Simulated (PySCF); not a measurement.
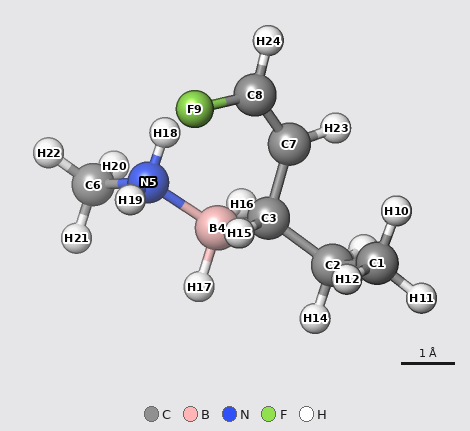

*The input geometry (ball-and-stick view, seen at a tilt; atoms are numbered from 1 in the order of the input).*

# NMR shielding calculation of C6H15BFN

The run: NMR shielding calculation of C6H15BFN. Method and program: GIAO PBE0/pcSseg-1 NMR shielding, non-relativistic, gas phase (PySCF 2.14.0).

The geometry comes from this level: GFN2-xTB. It belongs to a series of runs on one base structure; here: H on C replaced by C2H5. Figures and captions count atoms from 1; the log counts them from 0 in places.

What the program printed:
```
coarse grid: 19056 points
cycle   1  E = -416.4061181676  dE =  8.670e-01  |g| = 6.358e-01  |ddm| = 4.087e+00
cycle   2  E = -416.3491389215  dE =  5.698e-02  |g| = 8.244e-01  |ddm| = 1.410e+00
cycle   3  E = -416.5054701516  dE = -1.563e-01  |g| = 1.298e-01  |ddm| = 8.381e-01
cycle   4  E = -416.5092504413  dE = -3.780e-03  |g| = 4.640e-02  |ddm| = 1.402e-01
cycle   5  E = -416.5096900385  dE = -4.396e-04  |g| = 1.603e-02  |ddm| = 4.667e-02
cycle   6  E = -416.5097395684  dE = -4.953e-05  |g| = 4.140e-03  |ddm| = 1.660e-02
cycle   7  E = -416.5097428953  dE = -3.327e-06  |g| = 7.590e-04  |ddm| = 3.936e-03
final grid: 181632 points
cycle   8  E = -416.5668914886  dE = -7.970e-05  |g| = 1.078e-02  |ddm| = 4.659e-02
cycle   9  E = -416.5668808124  dE =  1.068e-05  |g| = 1.309e-02  |ddm| = 2.175e-02
cycle  10  E = -416.5669204060  dE = -3.959e-05  |g| = 1.975e-03  |ddm| = 1.207e-02
cycle  11  E = -416.5669211578  dE = -7.518e-07  |g| = 3.660e-04  |ddm| = 1.925e-03
cycle  12  E = -416.5669211836  dE = -2.586e-08  |g| = 1.589e-04  |ddm| = 3.754e-04
cycle  13  E = -416.5669211893  dE = -5.617e-09  |g| = 3.427e-05  |ddm| = 1.490e-04
cycle  14  E = -416.5669211895  dE = -2.369e-10  |g| = 1.092e-05  |ddm| = 3.447e-05
```

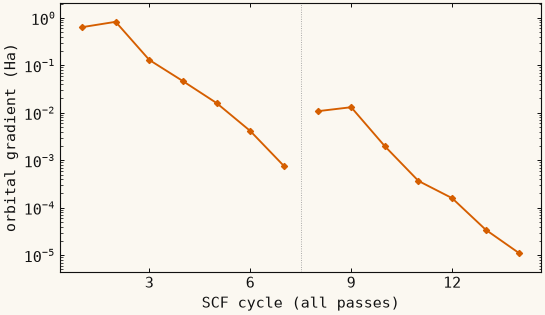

*Convergence of the self-consistent field: orbital gradient against the SCF cycle. The dotted line marks the change from a coarse to the final integration grid.*

The first 7 cycles use a coarse grid, the final grid takes over at cycle 8, and the field converges after 14 cycles in all.

```
converged SCF energy = -416.5669211895

GIAO shielding tensors (ppm)
atom      isotropic    diamagn.    paramagn.     s11        s22        s33       span
  0 C      168.330     246.074     -77.744    153.575    165.391    186.024     32.449
  1 C      156.364     246.634     -90.270    146.881    150.606    171.605     24.725
  2 C      149.924     251.735    -101.811    133.113    141.732    174.928     41.815
  3 B      115.948     191.255     -75.307     99.900    113.190    134.755     34.854
  4 N      214.872     323.394    -108.522    204.691    212.061    227.863     23.172
  5 C      153.861     240.067     -86.207    133.220    139.251    189.112     55.892
  6 C       50.692     262.168    -211.476    -66.961     78.030    141.007    207.967
  7 C       34.210     249.579    -215.370    -54.473     74.090     83.012    137.485
  8 F      320.998     480.357    -159.359    245.977    309.614    407.403    161.426
  9 H       30.545      29.964       0.580     25.842     30.513     35.279      9.437
 10 H       30.573      27.256       3.318     25.807     27.504     38.408     12.601
 11 H       30.927      29.926       1.001     26.790     29.333     36.659      9.869
 12 H       30.527      32.593      -2.067     25.855     30.353     35.372      9.517
 13 H       30.024      32.355      -2.331     24.355     30.128     35.590     11.234
 14 H       30.149      36.986      -6.838     27.495     30.970     31.981      4.486
 15 H       30.233      34.004      -3.771     26.486     31.547     32.666      6.181
 16 H       29.713      34.283      -4.570     25.990     31.347     31.803      5.813
 17 H       28.317      35.657      -7.340     20.433     27.493     37.025     16.593
 18 H       28.969      35.173      -6.203     21.882     28.395     36.631     14.749
 19 H       29.124      27.115       2.009     24.823     27.303     35.245     10.422
 20 H       28.920      26.919       2.001     24.396     27.270     35.094     10.698
 21 H       29.096      25.365       3.731     23.823     26.807     36.658     12.835
 22 H       26.390      34.813      -8.424     23.533     26.339     29.297      5.764
 23 H       24.752      30.472      -5.720     21.927     24.985     27.343      5.416
```

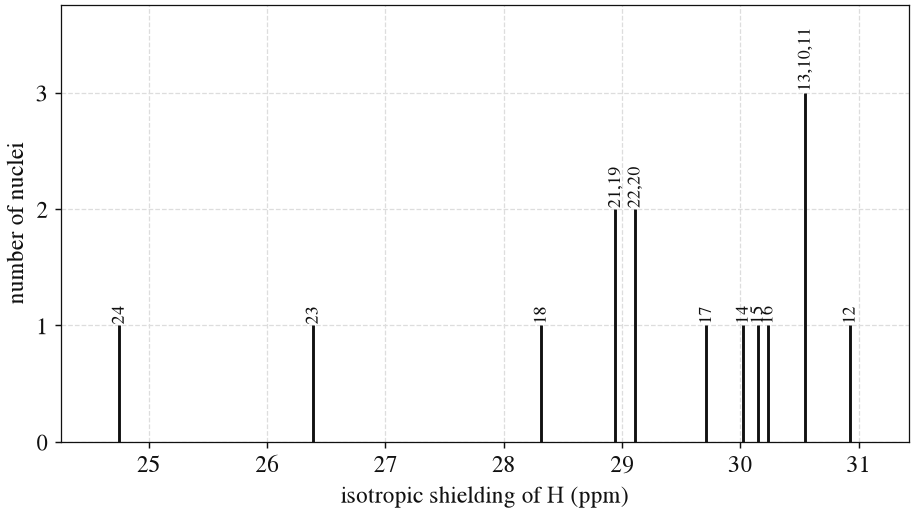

*Isotropic shieldings of the hydrogen nuclei in this fixed geometry, labelled by atom number; shielding grows to the right, so chemical shift grows to the left.*

The least shielded is H24 (24.8 ppm), the most shielded H12 (30.9 ppm).

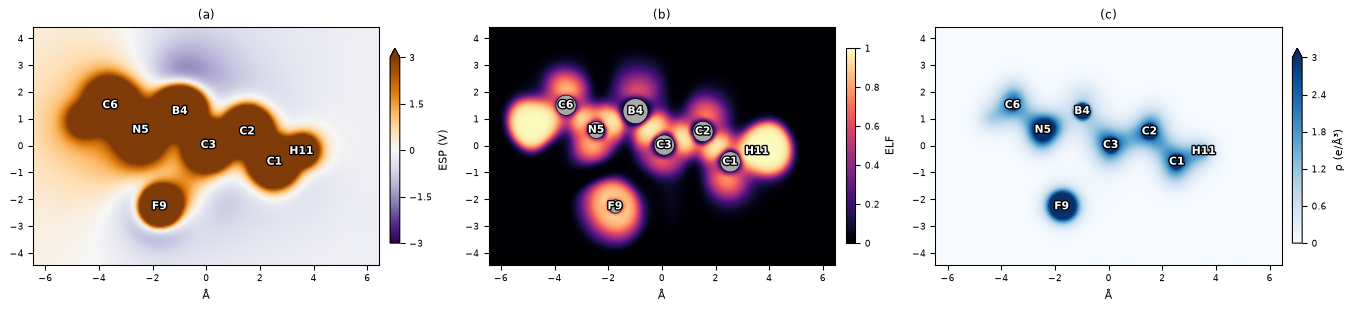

*(a) molecular electrostatic potential; (b) electron localisation function; (c) electron density on the plane of atoms C2, C3 and B4. Grey discs, where drawn, cover atomic cores.*

The section cuts through C, B, N, F and H sites. C–N (1.46 Å): ρ is about 1.9 e/Å³ halfway; the ELF peaks at about 0.95 between the atoms, which marks a covalent bond.

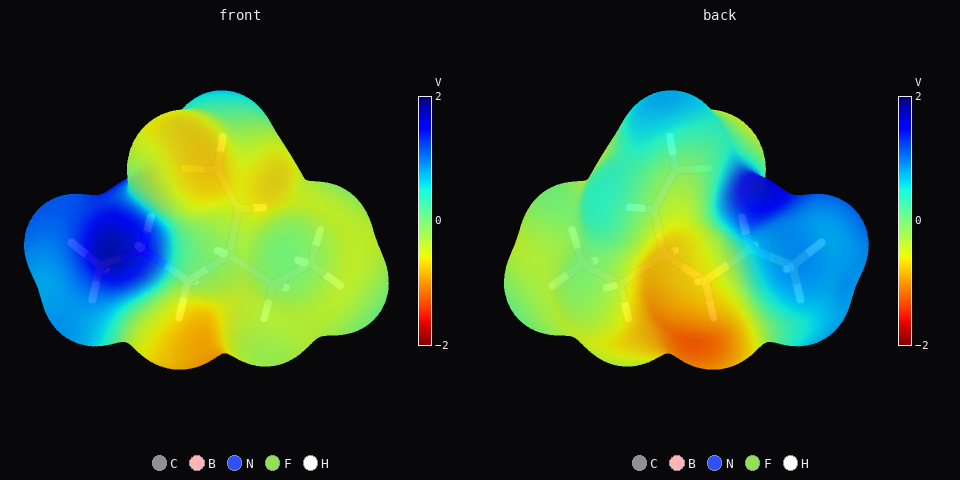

*The molecular electrostatic potential painted on the density surface at 0.001 e/bohr³, seen at a tilt and from behind; red is negative and blue positive.*

Its dipole moment is 3.75 D.

This output came from the following input.

The input:
```
{"job": {"kind": "nmr", "xc": "PBE0", "basis": "pcSseg-1"}, "charge": 0, "multiplicity": 1}
C     -3.071936    -0.045960    -0.904393
C     -1.780024    -0.849229    -0.788486
C     -0.607268    -0.010778    -0.275094
B      0.804819    -0.876877    -0.310519
N      1.960514     0.203956     0.077525
C      3.327224    -0.307118     0.066694
C     -0.867339     0.468950     1.104049
C     -0.433099     1.600600     1.635765
F      0.298314     2.504977     0.907642
H     -3.372675     0.340892     0.067403
H     -3.877992    -0.665787    -1.293056
H     -2.935772     0.798899    -1.577223
H     -1.933806    -1.697799    -0.118890
H     -1.516991    -1.251407    -1.768006
H     -0.499480     0.858953    -0.934021
H      0.847555    -1.733402     0.515190
H      1.050339    -1.259243    -1.409750
H      1.719035     0.555274     1.002170
H      1.863817     0.981984    -0.571238
H      3.400504    -1.138994     0.764052
H      3.559859    -0.680153    -0.928504
H      4.051524     0.461460     0.343245
H     -1.417190    -0.191754     1.758589
H     -0.581667     1.952319     2.644412
```

The first line tells a small driver script what to run in PySCF; the rest is the geometry in Å.

Run as:
```bash
OMP_NUM_THREADS=1 python <driver script> task.json out
```

Key numbers:

```json
{"quantity": "outcome", "value": "converged"}
{"quantity": "total energy", "value": "−416.566921 hartree"}
{"quantity": "HOMO", "value": "−6.47 eV"}
{"quantity": "LUMO", "value": "0.72 eV"}
{"quantity": "dipole moment", "value": "3.75 D"}
{"quantity": "isotropic shielding, C", "value": "34.2 to 168.3 ppm"}
{"quantity": "isotropic shielding, B", "value": "115.9 ppm"}
{"quantity": "isotropic shielding, N", "value": "214.9 ppm"}
{"quantity": "isotropic shielding, F", "value": "321.0 ppm"}
{"quantity": "isotropic shielding, H", "value": "24.8 to 30.9 ppm"}
{"quantity": "hardware", "value": "1 CPU thread, shared host"}
{"quantity": "wall time", "value": "71 s"}
{"quantity": "peak memory", "value": "1.1 GiB"}
```

Hardware used: one thread of Arm Neoverse V1. The machine was shared with other jobs.
